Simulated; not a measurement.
**Single-point calculation of CH5NSi (charge +1)**

CH5NSi, charge +1, multiplicity 2, computed with PBE/def2-TZVP, UKS.

The geometry was optimised with wB97X-V/def2-SVP.

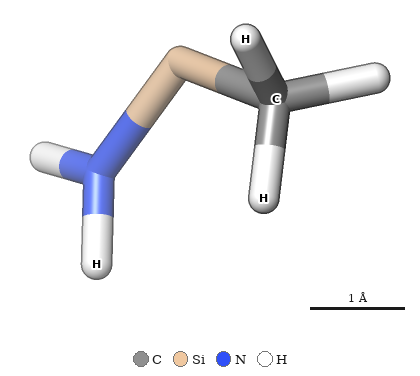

The structure (stick view, seen at a tilt). Bond lengths as drawn: C–H 1.10 Å, C–Si 1.86 Å, H–N 1.02 Å and N–Si 1.66 Å.

**Input**
```yaml
crystal:
  periodic: [false, false, false]
  atoms:
    - symbol: C
      position_ang: [-0.770802, 0.932842, -0.578710]
    - symbol: Si
      position_ang: [0.670633, 0.452309, 0.486333]
    - symbol: "N"
      position_ang: [1.031854, -1.148292, 0.738200]
    - symbol: H
      position_ang: [-1.240198, 0.019481, -0.983598]
    - symbol: H
      position_ang: [-0.422434, 1.582167, -1.399747]
    - symbol: H
      position_ang: [-1.497501, 1.501148, 0.026927]
    - symbol: H
      position_ang: [1.812755, -1.465128, 1.316390]
    - symbol: H
      position_ang: [0.507792, -1.931428, 0.338405]
basis:
  gaussian: {orbitals: def2-TZVP}
total_charge: 1
magnetization: {spin_polarized: true, initial_magnetization: 1}
hamiltonian: {xc: pbe}
```

Run on 1 thread of Arm Neoverse V1, 24 GiB of memory available, shared host.

Launch command:
```bash
dft run molecule.yaml --threads 1 --pin off --max-ram 3480MiB --events-out events.jsonl --progress --plain --runs-dir runs
```

**The program's output**
```
Functional definition: PBE
  name "PBE"
  parameter kappa = 0.804
  parameter beta = 0.06672455060314922
  exchange = pbe_x(kappa = kappa, mu = beta*pi^2/3)
  correlation = pbe_c(beta = beta)
807 factors; their error is unknown
mean field evaluation 1: about -10442.5281 eV, gradient 8.6e1 eV
mean field evaluation 2: about -10366.0868 eV, gradient 1.3e2 eV
mean field evaluation 4: about -10469.6466 eV, gradient 2.3e1 eV
mean field evaluation 8: about -10472.2071 eV, gradient 2.6e-1 eV
mean field evaluation 16: about -10472.1860 eV, gradient 2.5e-4 eV
mean field -10472.18595348 eV, -384.8457354878 hartree, gradient 1.6e-5 eV, S^2 0.753969; 0 other end points of the search recorded, 0 dependent functions left out
reference -10472.18598981 eV, -384.8457368230 hartree; 16, 15 occupied and 113, 114 virtual orbitals, 807 factors
Total energy: -10472.18598981 eV, -384.8457368230 hartree
```

**Key numbers**

```csv
quantity,value
outcome,converged
total energy,−384.845737 hartree
basis functions,129
⟨S²⟩,0.754
SCF solution under orbital rotations,stable
wall time,3.9 s
peak memory,0.15 GiB
```
